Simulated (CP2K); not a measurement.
# A workflow on C3H5NSSi (SMILES C#C/C(S)=N\[SiH3])

Wanted: a geometry optimisation (GFN1-xTB), then a geometry optimisation of C3H5NSSi. 

The results are computed with CP2K 2026.2.

4 further runs of the same task are left out: 2 that didn't finish, 2 set aside as unsound or not needed.

## (1) Starting point

C3H5NSSi: 11 atoms, total charge 0, spin state singlet. SMILES: `C#C/C(S)=N\[SiH3]`. The shape comes from a force field and isn't a relaxed structure. This is one conformer, not always the lowest. The run starts from this shape.

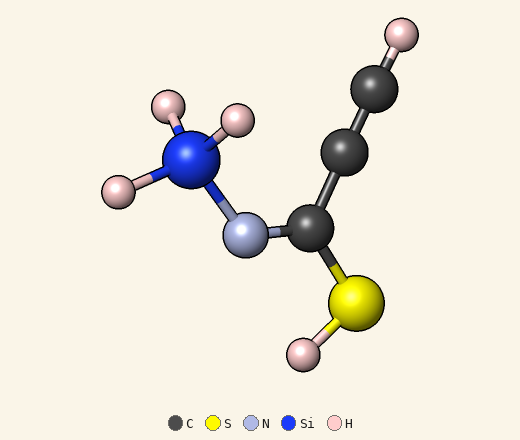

The structure, seen from a chosen angle (carbon dark grey, sulfur yellow, nitrogen light blue, silicon blue, hydrogen pink).

## (2) A geometry optimisation at GFN1-xTB (run 1)

The input, molecule.pdb:

```
HETATM    1 C    MOL A   1       0.988   0.865  -2.022  1.00  0.00           C
HETATM    2 C    MOL A   1       0.082   0.483  -1.302  1.00  0.00           C
HETATM    3 C    MOL A   1      -0.988  -0.017  -0.455  1.00  0.00           C
HETATM    4 S    MOL A   1      -2.498  -0.070  -1.078  1.00  0.00           S
HETATM    5 N    MOL A   1      -0.732  -0.426   0.744  1.00  0.00           N
HETATM    6 Si   MOL A   1       0.819  -0.396   1.512  1.00  0.00          SI
HETATM    7 H    MOL A   1       1.719   1.289  -2.683  1.00  0.00           H
HETATM    8 H    MOL A   1      -3.063  -0.570   0.039  1.00  0.00           H
HETATM    9 H    MOL A   1       0.687  -0.924   2.932  1.00  0.00           H
HETATM   10 H    MOL A   1       1.327   0.982   1.580  1.00  0.00           H
HETATM   11 H    MOL A   1       1.725  -1.273   0.752  1.00  0.00           H
END
```

The input, calc.inp:

```
&GLOBAL
 PROJECT_NAME calc
 RUN_TYPE GEO_OPT
 PRINT_LEVEL LOW
&END GLOBAL

&MOTION
 &GEO_OPT
  OPTIMIZER LBFGS
  MAX_ITER 100
  MAX_FORCE 4.5E-04
  RMS_FORCE 3.0E-04
 &END GEO_OPT
 &PRINT
  &TRAJECTORY
   &EACH
    GEO_OPT 1
   &END EACH
  &END TRAJECTORY
  &FORCES ON
   &EACH
    GEO_OPT 1
   &END EACH
  &END FORCES
  &RESTART OFF
  &END RESTART
  &RESTART_HISTORY OFF
  &END RESTART_HISTORY
 &END PRINT
&END MOTION

&FORCE_EVAL
 METHOD QUICKSTEP
 &DFT
  # Quickstep
  &QS
   METHOD XTB
   EPS_DEFAULT 1.0E-10
   &XTB
    GFN_TYPE 1
    CHECK_ATOMIC_CHARGES F
   &END XTB
  &END QS
  &POISSON
   PERIODIC NONE
   POISSON_SOLVER ANALYTIC
  &END POISSON
  &SCF
   SCF_GUESS ATOMIC
   EPS_SCF 1.0E-06
   MAX_SCF 100
   &DIAGONALIZATION
    ALGORITHM STANDARD
   &END DIAGONALIZATION
   &MIXING
    METHOD BROYDEN_MIXING
    ALPHA 0.2
    NBUFFER 8
   &END MIXING
  &END SCF
  # extra output
  &PRINT
   &MOMENTS
    PERIODIC F
    REFERENCE COM
    MAX_MOMENT 1
   &END MOMENTS
   &MULLIKEN OFF
   &END MULLIKEN
   &HIRSHFELD OFF
   &END HIRSHFELD
  &END PRINT
 &END DFT
 &SUBSYS
  &CELL
   ABC 20.8 18.6 21.6
   PERIODIC NONE
  &END CELL
  &TOPOLOGY
   COORD_FILE_NAME molecule.pdb
   COORD_FILE_FORMAT PDB
   CONN_FILE_FORMAT OFF
   &CENTER_COORDINATES
   &END CENTER_COORDINATES
  &END TOPOLOGY
 &END SUBSYS
&END FORCE_EVAL
```

The run is started by

```console
$ OMP_NUM_THREADS=1 cp2k.psmp -i calc.inp > calc.out 2>&1
```

Standard output:

```text
CP2K| version string:                                       CP2K version 2026.2
 CP2K| Input file name                                                  calc.inp

 GLOBAL| Basis set file name                                           BASIS_SET
 GLOBAL| Potential file name                                           POTENTIAL
 GLOBAL| Coordinate file name                                       molecule.pdb
 GLOBAL| Method name                                                        CP2K
 GLOBAL| Project name                                                       calc
 GLOBAL| Run type                                                        GEO_OPT
 GLOBAL| FFT library                                                       FFTW3
 GLOBAL| Diagonalization library                                       ScaLAPACK
 GLOBAL| Global print level                                                  LOW
 GLOBAL| Total number of message passing processes                             1
 GLOBAL| Number of threads for this process                                    1
 GLOBAL| CPU model name                                                  UNKNOWN

 TOTAL NUMBERS AND MAXIMUM NUMBERS

  Total number of            - Atomic kinds:                                   5
                             - Atoms:                                         11
                             - Shell sets:                                    24
                             - Shells:                                        24
                             - Primitive Cartesian functions:                164
                             - Cartesian basis functions:                     46
                             - Spherical basis functions:                     44

  Maximum angular momentum of the orbital basis functions:                     2

 SCF PARAMETERS         Density guess:                                    ATOMIC
                        --------------------------------------------------------
                        max_scf:                                             100
                        max_scf_history:                                       0
                        max_diis:                                              4
                        --------------------------------------------------------
                        eps_scf:                                        1.00E-06
                        eps_scf_history:                                0.00E+00
                        eps_diis:                                       1.00E-01
                        eps_eigval:                                     1.00E-05
                        --------------------------------------------------------
                        level_shift [a.u.]:                             0.000000
                        --------------------------------------------------------
                        Mixing method:                            BROYDEN_MIXING
                                                charge density mixing in g-space
                        --------------------------------------------------------
                        No outer SCF

 *******************************************************************************
 ***                     STARTING GEOMETRY OPTIMIZATION                      ***
 ***                                 L-BFGS                                  ***
 *******************************************************************************

 L-BFGS| RUNNING THE L-BFGS-B CODE
 L-BFGS| Machine precision = 2.220D-16

 L-BFGS| N =           33    M =            5
 L-BFGS| This problem is unconstrained.

 L-BFGS| At X0         0 variables are exactly at the bounds

 --------------------------
 OPTIMIZATION STEP:      1
 --------------------------

 Extrapolation method: initial_guess

 Number of electrons:                                                         32
 Number of occupied orbitals:                                                 16
 Number of molecular orbitals:                                                16

 Number of orbital functions:                                                 44
 Number of independent orbital functions:                                     44

 SCF WAVEFUNCTION OPTIMIZATION

  Step     Update method      Time    Convergence         Total energy    Change
  ------------------------------------------------------------------------------
     1 NoMix/Diag. 0.20E+00    0.0     1.18960588       -17.5684264084 -1.76E+01
     2 Mixing/Diag.0.20E+00    0.0     1.41136378       -17.1421874574  4.26E-01
     3 Broy./Diag. 0.20E+00    0.0     1.21519438       -17.6520012114 -5.10E-01
     4 Broy./Diag. 0.20E+00    0.0     0.37354259       -17.4343841552  2.18E-01
[... 37 lines left out ...]
  Core Hamiltonian energy:                                    -17.98368568328137
[... 75 lines left out ...]
  Repulsive potential energy:                                   0.53595382520599
[... 107 lines left out ...]
  Electronic energy:                                            0.02437153824095
[... 33 lines left out ...]
 OPT| Convergence limit for maximum gradient                        0.0004500000
[... 89 lines left out ...]
 TB_DIPOLE| Moment [a.u.]          -0.15613840       0.15990491      -0.47710250
[... 105 lines left out ...]
  Core Hamiltonian energy:                                    -17.99695195563207
[... 31 lines left out ...]
 OPT| Convergence limit for RMS step size                           0.0015000000
[... 69 lines left out ...]
 TB_DIPOLE| Dipole type                                             non-periodic
[... 50 lines left out ...]
  Step     Update method      Time    Convergence         Total energy    Change
[... 61 lines left out ...]
 OPT| Convergence limit for maximum step size                       0.0030000000
[... 65 lines left out ...]
  Dispersion energy:                                           -0.00502239542597
[... 35 lines left out ...]
 OPT| Convergence limit for RMS gradient                            0.0003000000
[... 62 lines left out ...]
 TB_DIPOLE| Derivative [a.u.]       0.00000000       0.00000000       0.00000000
[... 81 lines left out ...]
  Electronic energy:                                            0.02464551343866
[... 33 lines left out ...]
 OPT| Convergence limit for maximum gradient                        0.0004500000
[... 80 lines left out ...]
 TB_DIPOLE| Moment [a.u.]          -0.26189070       0.10653674      -0.44535943
[... 71 lines left out ...]
  Core Hamiltonian energy:                                    -18.02157221480629
[... 31 lines left out ...]
 OPT| Convergence limit for RMS step size                           0.0015000000
[... 67 lines left out ...]
 TB_DIPOLE| Dipole type                                             non-periodic
[... 38 lines left out ...]
 OPT| Convergence limit for RMS step size                           0.0015000000
[... 66 lines left out ...]
 TB_DIPOLE| Dipole type                                             non-periodic
[... 50 lines left out ...]
  Step     Update method      Time    Convergence         Total energy    Change
[... 55 lines left out ...]
 OPT| Convergence limit for maximum step size                       0.0030000000
[... 71 lines left out ...]
  Dispersion energy:                                           -0.00474620773358
[... 57 lines left out ...]
  Total energy:                                               -17.73896593470145
[... 33 lines left out ...]
 OPT| RMS gradient is converged                                               NO
[... 65 lines left out ...]
 OPT| Total energy [hartree]                                      -17.7389970927
[... 70 lines left out ...]
  DFTB3 3rd order energy:                                       0.00174439018220
[... 33 lines left out ...]
 OPT| Maximum gradient is converged                                           NO
[... 59 lines left out ...]
 TB_DIPOLE| Moment [Debye]         -1.05987914       0.21824394      -1.15026672
[... 73 lines left out ...]
  Repulsive potential energy:                                   0.26584113212665
[... 58 lines left out ...]
  Electronic energy:                                            0.02297194356431
[... 33 lines left out ...]
 OPT| Convergence limit for maximum gradient                        0.0004500000
[... 57 lines left out ...]
 TB_DIPOLE| Moment [a.u.]          -0.41775591       0.08636140      -0.44938635
[... 78 lines left out ...]
  Core Hamiltonian energy:                                    -18.02475391307232
[... 31 lines left out ...]
 OPT| Convergence limit for RMS step size                           0.0015000000
[... 61 lines left out ...]
 TB_DIPOLE| Dipole type                                             non-periodic
[... 50 lines left out ...]
  Step     Update method      Time    Convergence         Total energy    Change
[... 54 lines left out ...]
 OPT| Convergence limit for maximum step size                       0.0030000000
[... 60 lines left out ...]
  Dispersion energy:                                           -0.00474542312425
[... 35 lines left out ...]
 OPT| Convergence limit for RMS gradient                            0.0003000000
[... 60 lines left out ...]
 TB_DIPOLE| Derivative [a.u.]       0.00000000       0.00000000       0.00000000
[... 5 lines left out ...]
 OPT| **************************************************************************
 OPT| Step number                                                             58
 OPT| Optimization method                                                  LBFGS
 OPT| Total energy [hartree]                                      -17.7390795178
 OPT| Effective energy change [hartree]                            -0.0000022037
 OPT| Decrease in energy                                                     YES
 OPT| Used time [s]                                                        0.039
 OPT|
 OPT| Maximum step size                                             0.0023776734
 OPT| Convergence limit for maximum step size                       0.0030000000
 OPT| Maximum step size is converged                                         YES
 OPT|
 OPT| RMS step size                                                 0.0011877058
 OPT| Convergence limit for RMS step size                           0.0015000000
 OPT| RMS step size is converged                                             YES
 OPT|
 OPT| Maximum gradient                                              0.0003470481
 OPT| Convergence limit for maximum gradient                        0.0004500000
 OPT| Maximum gradient is converged                                          YES
 OPT|
 OPT| RMS gradient                                                  0.0001365823
 OPT| Convergence limit for RMS gradient                            0.0003000000
 OPT| RMS gradient is converged                                              YES
 OPT| **************************************************************************
 OPT| Estimated peak process memory after this step [MiB]                    153

 *******************************************************************************
 ***                    GEOMETRY OPTIMIZATION COMPLETED                      ***
 *******************************************************************************

 write_final_structure: Optimization converged, writing XYZ file gladly:
  calc-FINAL-1_58.xyz

 write_final_structure: Optimization converged, writing CIF file gladly:
  calc-FINAL-1_58.cif

 write_final_structure: Done!

                    Reevaluating energy at the minimum

 Extrapolation method: ASPC

 Number of electrons:                                                         32
 Number of occupied orbitals:                                                 16
 Number of molecular orbitals:                                                16

 Number of orbital functions:                                                 44
 Number of independent orbital functions:                                     44

 SCF WAVEFUNCTION OPTIMIZATION

  Step     Update method      Time    Convergence         Total energy    Change
  ------------------------------------------------------------------------------
     1 NoMix/Diag. 0.20E+00    0.0     0.00141025       -17.7390734925 -1.77E+01
     2 Mixing/Diag.0.20E+00    0.0     0.49436821       -17.7425363811 -3.46E-03
     3 Broy./Diag. 0.20E+00    0.0     0.48180850       -17.7640057713 -2.15E-02
     4 Broy./Diag. 0.20E+00    0.0     0.00783581       -17.7424051163  2.16E-02
     5 Broy./Diag. 0.20E+00    0.0     0.00311177       -17.7407947615  1.61E-03
     6 Broy./Diag. 0.20E+00    0.0     0.00755997       -17.7408332798 -3.85E-05
     7 Broy./Diag. 0.20E+00    0.0     0.00032828       -17.7392398299  1.59E-03
     8 Broy./Diag. 0.20E+00    0.0     0.00076235       -17.7391506013  8.92E-05
     9 Broy./Diag. 0.20E+00    0.0     0.00004995       -17.7391004689  5.01E-05
    10 Broy./Diag. 0.20E+00    0.0     0.00020320       -17.7390883552  1.21E-05
    11 Broy./Diag. 0.20E+00    0.0     0.00000925       -17.7390837965  4.56E-06
    12 Broy./Diag. 0.20E+00    0.0     0.00011065       -17.7390791024  4.69E-06
    13 Broy./Diag. 0.20E+00    0.0     0.00001455       -17.7390774136  1.69E-06
    14 Broy./Diag. 0.20E+00    0.0     0.00001913       -17.7390778946 -4.81E-07
    15 Broy./Diag. 0.20E+00    0.0     0.00000467       -17.7390787169 -8.22E-07
    16 Broy./Diag. 0.20E+00    0.0     0.00001288       -17.7390800482 -1.33E-06
    17 Broy./Diag. 0.20E+00    0.0     0.00000709       -17.7390816522 -1.60E-06
    18 Broy./Diag. 0.20E+00    0.0     0.00000197       -17.7390802819  1.37E-06
    19 Broy./Diag. 0.20E+00    0.0     0.00000354       -17.7390796951  5.87E-07
    20 Broy./Diag. 0.20E+00    0.0     0.00000054       -17.7390790023  6.93E-07

  *** SCF run converged in    20 steps ***

  Core Hamiltonian energy:                                    -18.02517745046622
  Repulsive potential energy:                                   0.26612556852112
  Electronic energy:                                            0.02297932712846
  DFTB3 3rd order energy:                                       0.00173900949648
  Dispersion energy:                                           -0.00474545699846
  Correction for halogen bonding:                               0.00000000000000

  Total energy:                                               -17.73907900231862

 TB_DIPOLE| Dipole type                                             non-periodic
 TB_DIPOLE| Ref. Point [Bohr]      20.12979798      17.56052221      19.74942677
 TB_DIPOLE| Moment [a.u.]          -0.41948281       0.08213973      -0.45019291
 TB_DIPOLE| Moment [Debye]         -1.06621884       0.20877834      -1.14427614
 TB_DIPOLE| Derivative [a.u.]       0.00000000       0.00000000       0.00000000

 ENERGY| Total FORCE_EVAL ( QS ) energy [hartree]            -17.739079002318622

 MEMORY| Estimated peak process memory [MiB]                                 153

 -------------------------------------------------------------------------------
 -                                                                             -
 -                                T I M I N G                                  -
 -                                                                             -
 -------------------------------------------------------------------------------
 SUBROUTINE                       CALLS  ASD         SELF TIME        TOTAL TIME
                                MAXIMUM       AVERAGE  MAXIMUM  AVERAGE  MAXIMUM
 CP2K                                 1  1.0    0.005    0.005    3.154    3.154
 cp_geo_opt                           1  2.0    0.000    0.000    3.071    3.071
 geoopt_lbfgs                         1  3.0    0.001    0.001    3.071    3.071
 cp_eval_at                          67  5.0    0.008    0.008    3.046    3.046
 cp_opt_gopt_step                    58  4.0    0.008    0.008    3.038    3.038
 qs_forces                           66  6.0    0.005    0.005    3.006    3.006
 qs_energies                         67  7.0    0.003    0.003    2.872    2.872
 scf_env_do_scf                      67  8.0    0.002    0.002    2.492    2.492
 scf_env_do_scf_inner_loop         1918  9.0    0.082    0.082    2.489    2.489
 qs_scf_new_mos                    1918 10.0    0.013    0.013    1.840    1.840
 cp_dbcsr_plus_fm_fm_t             2051 11.9    0.014    0.014    0.950    0.950
 calculate_dm_sparse               1985 11.0    0.004    0.004    0.922    0.922
 dbcsr_multiply_generic            2305 12.9    0.060    0.060    0.835    0.835
 eigensolver                       1919 11.0    0.103    0.103    0.647    0.647
 cp_fm_syevd                       1919 12.0    0.471    0.471    0.474    0.474
 -------------------------------------------------------------------------------

 -------------------------------------------------------------------------------
```

It took 3.6 s on 1 thread of Arm Neoverse V1, shared host.

Step by step:

```csv
step,energy from the first frame kept (eV),largest force (eV/Å)
1,0.0000,2.6934
4,-0.0633,0.4938
7,-0.1024,0.7036
10,-0.1401,1.0842
13,-0.1611,0.2506
16,-0.1823,0.4506
19,-0.1926,0.5132
22,-0.2013,0.3464
25,-0.2330,1.3012
28,-0.2823,0.5430
31,-0.3097,0.5420
34,-0.3298,0.4292
37,-0.3530,0.3200
40,-0.3691,0.1984
43,-0.3832,0.2354
46,-0.3923,0.1381
49,-0.3956,0.1120
52,-0.3972,0.0883
55,-0.3977,0.0968
58,-0.3979,0.0180
59,-0.3979,0.0180
```

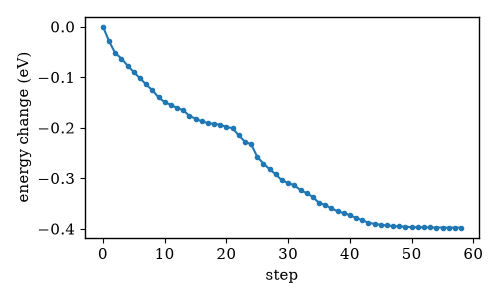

Energy along the run.

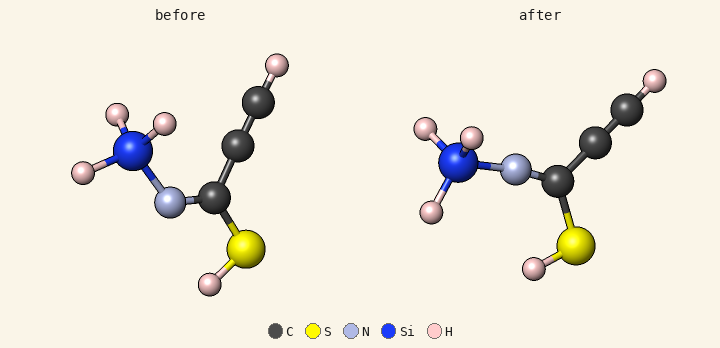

Before and after, at one scale.

After the run. Bond lengths: C1–C2 1.203 Å, C2–C3 1.426 Å, C3–S4 1.750 Å, C3–N5 1.265 Å, N5–Si6 1.685 Å, C1–H7 1.058 Å, S4–H8 1.327 Å, Si6–H9 1.453 Å, Si6–H10 1.445 Å, Si6–H11 1.446 Å. Some angles: C1–C2–C3 179.5°, C2–C3–S4 112.7°, C2–C3–N5 123.0°, S4–C3–N5 124.3°, C3–N5–Si6 172.2°, C2–C1–H7 179.6°, C3–S4–H8 95.7°, N5–Si6–H9 113.4°, N5–Si6–H10 106.0°, N5–Si6–H11 106.0°.

(Continued in part 2 of 2.)
